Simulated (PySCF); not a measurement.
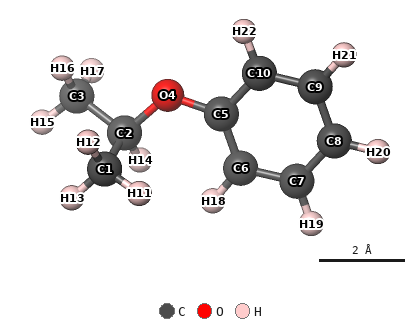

*The structure as given in the input (ball-and-stick view, seen at a tilt; atoms are numbered from 1 in the order of the input).*

Bond lengths as drawn: C–C 1.38 to 1.53 Å, C–H 1.08 to 1.10 Å and C–O 1.36 to 1.42 Å.

NMR shielding calculation of C9H12O

C9H12O, SMILES CC(C)Oc1ccccc1, computed with GIAO PBE0/pcSseg-1 NMR shielding, non-relativistic, IEF-PCM chloroform (PySCF 2.14.0).

The geometry comes from this level: GFN2-xTB. Figures and captions count atoms from 1; the log counts them from 0 in places.

### The program's output
```
coarse grid: 18304 points
cycle   1  E = -424.6995891035  dE =  1.580e+00  |g| = 6.083e-01  |ddm| = 4.338e+00
cycle   2  E = -424.6743973878  dE =  2.519e-02  |g| = 7.338e-01  |ddm| = 1.177e+00
cycle   3  E = -424.7793676001  dE = -1.050e-01  |g| = 1.088e-01  |ddm| = 6.517e-01
cycle   4  E = -424.7815045327  dE = -2.137e-03  |g| = 3.429e-02  |ddm| = 1.011e-01
cycle   5  E = -424.7817491344  dE = -2.446e-04  |g| = 7.336e-03  |ddm| = 3.326e-02
cycle   6  E = -424.7817595347  dE = -1.040e-05  |g| = 3.176e-03  |ddm| = 9.616e-03
cycle   7  E = -424.7817619381  dE = -2.403e-06  |g| = 6.963e-04  |ddm| = 3.421e-03
final grid: 176544 points
cycle   8  E = -424.8538322910  dE = -6.336e-05  |g| = 1.278e-02  |ddm| = 5.288e-02
cycle   9  E = -424.8538032857  dE =  2.901e-05  |g| = 1.817e-02  |ddm| = 2.235e-02
cycle  10  E = -424.8538662977  dE = -6.301e-05  |g| = 2.211e-03  |ddm| = 1.391e-02
cycle  11  E = -424.8538673360  dE = -1.038e-06  |g| = 2.440e-04  |ddm| = 2.352e-03
cycle  12  E = -424.8538673462  dE = -1.029e-08  |g| = 1.265e-04  |ddm| = 3.572e-04
cycle  13  E = -424.8538673502  dE = -3.933e-09  |g| = 4.473e-05  |ddm| = 1.473e-04
cycle  14  E = -424.8538673507  dE = -4.965e-10  |g| = 1.044e-05  |ddm| = 4.652e-05
```

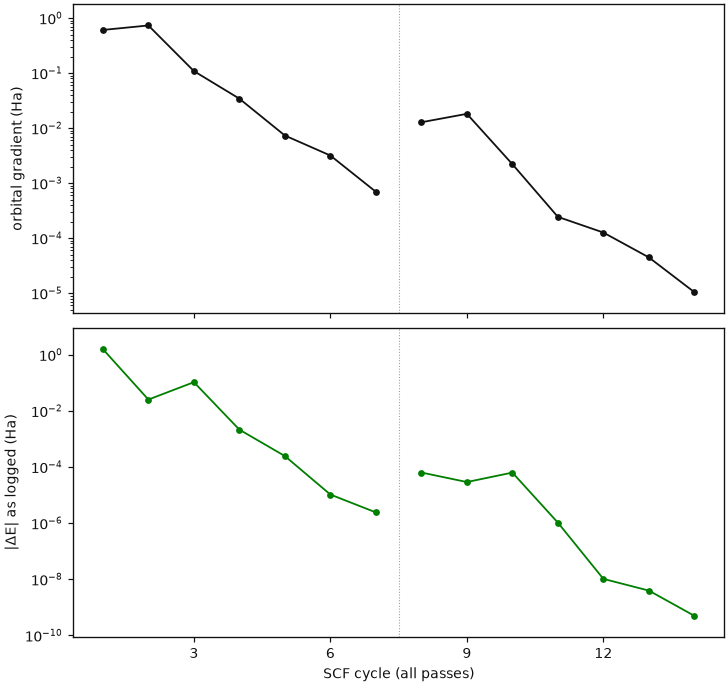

*Convergence of the self-consistent field: orbital gradient and size of the energy change against the SCF cycle. The dotted line marks the change from a coarse to the final integration grid.*

The first 7 cycles use a coarse grid, the final grid takes over at cycle 8, and the field converges after 14 cycles in all.

```
converged SCF energy = -424.8538673507

GIAO shielding tensors (ppm)
atom      isotropic    diamagn.    paramagn.     s11        s22        s33       span
  0 C      166.081     250.317     -84.236    147.794    162.267    188.183     40.389
  1 C      116.266     244.518    -128.252     83.993    108.088    156.718     72.725
  2 C      161.777     246.602     -84.825    143.777    154.206    187.348     43.571
  3 O      182.806     403.615    -220.809    117.048    200.250    231.119    114.071
  4 C       22.281     252.907    -230.626    -64.446     14.991    116.297    180.743
  5 C       72.451     258.262    -185.810    -13.978     49.903    181.428    195.406
  6 C       51.954     252.919    -200.964    -59.376     38.343    176.897    236.273
  7 C       62.287     254.521    -192.234    -43.355     50.116    180.099    223.455
  8 C       51.333     253.381    -202.047    -59.649     37.030    176.618    236.268
  9 C       62.809     252.871    -190.063    -27.462     52.039    163.849    191.311
 10 H       29.764      32.727      -2.963     23.867     31.018     34.407     10.540
 11 H       30.733      31.378      -0.644     27.658     28.452     36.090      8.432
 12 H       30.642      30.160       0.482     26.710     27.815     37.403     10.694
 13 H       27.092      33.500      -6.408     23.780     27.847     29.650      5.871
 14 H       30.421      28.239       2.182     26.032     28.214     37.016     10.984
 15 H       30.203      29.873       0.329     27.128     28.280     35.201      8.073
 16 H       30.050      29.708       0.342     25.936     27.716     36.497     10.561
 17 H       24.618      34.885     -10.267     19.832     23.629     30.394     10.563
 18 H       23.987      30.418      -6.431     20.389     24.369     27.202      6.813
 19 H       24.450      28.975      -4.525     21.108     25.624     26.618      5.510
 20 H       23.974      29.328      -5.354     20.527     24.649     26.746      6.218
 21 H       24.396      32.682      -8.286     20.242     23.969     28.977      8.734
```

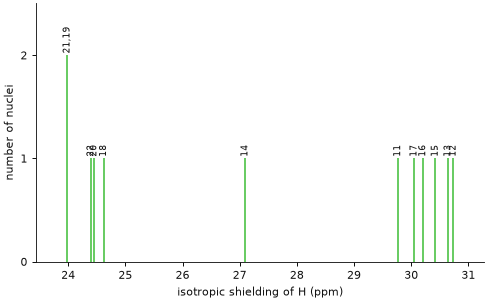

*Isotropic shieldings of the hydrogen nuclei in this fixed geometry, labelled by atom number; shielding grows to the right, so chemical shift grows to the left.*

The least shielded is H21 (24.0 ppm), the most shielded H12 (30.7 ppm).

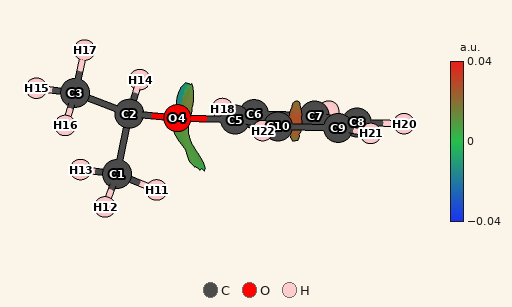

*Non-covalent interaction (NCI) plot: the surface where the reduced density gradient is 0.5, for densities under 0.05 a.u., coloured by sign(λ₂)ρ; seen from the side.*

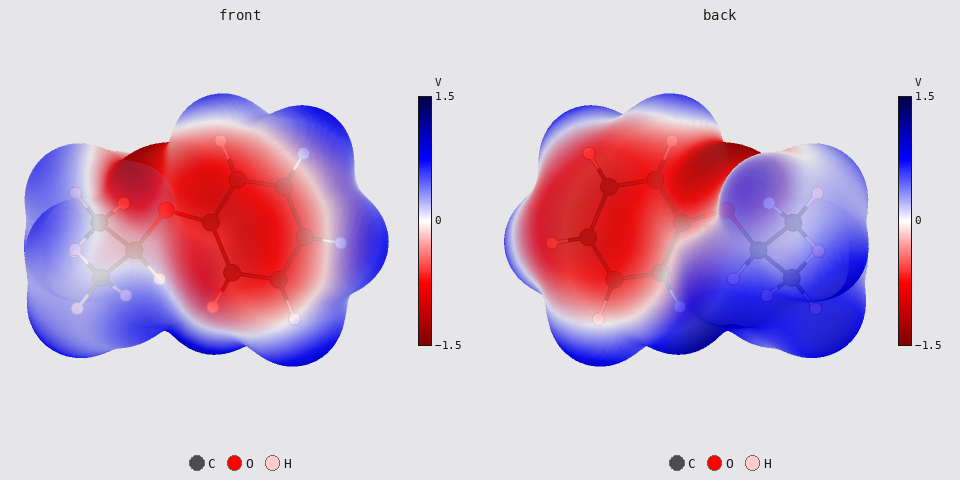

*The electrostatic potential painted on the density surface at 0.002 e/bohr³, seen at a tilt and from behind; the colour scale runs from red (negative) to blue (positive).*

This output came from the following input.

### Input file
```
{"job": {"xc": "PBE0", "basis": "pcSseg-1", "solvent": "chloroform", "kind": "nmr", "pop": true}, "charge": 0, "multiplicity": 1}
C     -1.960482    -1.317697     0.416814
C     -1.699939    -0.014964    -0.340683
C     -2.943183     0.869667    -0.352363
O     -0.680797     0.747093     0.290559
C      0.628619     0.413383     0.143974
C      1.126856    -0.614675    -0.649779
C      2.493443    -0.832885    -0.719575
C      3.376557    -0.044136    -0.007549
C      2.883028     0.981150     0.784676
C      1.525812     1.209318     0.860751
H     -1.057302    -1.920442     0.475536
H     -2.286874    -1.091141     1.429032
H     -2.734827    -1.891227    -0.085598
H     -1.409803    -0.235596    -1.378615
H     -3.768499     0.349526    -0.830049
H     -3.221485     1.122844     0.667130
H     -2.740668     1.790157    -0.893410
H      0.468794    -1.251096    -1.221060
H      2.865156    -1.635146    -1.340722
H      4.439100    -0.224696    -0.067235
H      3.561310     1.606160     1.346704
H      1.124772     2.003788     1.470614
```

The first line tells a small driver script what to run in PySCF; the rest is the geometry in Å.

Launch command:
```bash
OMP_NUM_THREADS=1 python <driver script> task.json out
```

### Results in brief

| quantity | value |
| --- | --- |
| outcome | converged |
| total energy | −424.853867 hartree |
| HOMO | −6.45 eV |
| LUMO | −0.19 eV |
| dipole moment | 1.85 D |
| isotropic shielding, C | 22.3 to 166.1 ppm |
| isotropic shielding, O | 182.8 ppm |
| isotropic shielding, H | 24.0 to 30.7 ppm |
| hardware | 1 CPU thread, shared host |
| wall time | 53 s |
| peak memory | 1.2 GiB |

Hardware: one thread of AMD EPYC 7B13. The machine was shared with other jobs.
